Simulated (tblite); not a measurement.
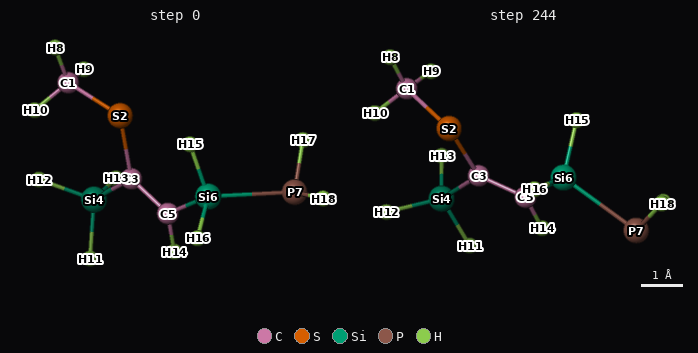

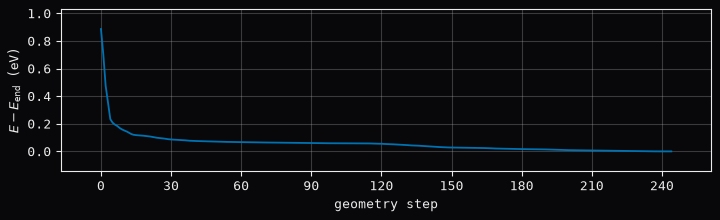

First and last geometry of a relaxation of C$_{3}$H$_{11}$PSSi$_{2}$, with the history of the run. A ball-and-stick model, seen at a tilt.

All numbers below come from GFN2-xTB geometry optimisation, gas phase in tblite 0.8.0. 

Q: What do the curves and the structures tell?

A: It converged. Over 244 geometry steps the energy falls by 0.887 eV. The atom that moves furthest after the best rigid fit is H17 (1.57 Å). By element the largest moves are H 1.57 Å, P 1.05 Å, S 0.65 Å, Si 0.50 Å, C 0.48 Å. Near-neighbour distances that change, for instance: P7–H17 1.447 → 1.381 Å, C3–Si4 1.842 → 1.896 Å, C1–H8 1.132 → 1.086 Å, S2–C3 1.796 → 1.765 Å. Among the angles between lasting bonds that change: H17–P7–H18 112.6° → 92.4°, Si6–P7–H18 106.7° → 94.7°, Si6–P7–H17 106.0° → 95.5°. Among other motions, groups turn about C5–Si6 by about 60°, S2–C3 by about 30°.

Timing: a run of the GFN2-xTB geometry optimisation behind this (18 atoms in its input) took 2.4 s on one thread of Intel Xeon Platinum 8488C, with a peak memory of 0.18 GiB. The host was shared, so the time is rough.
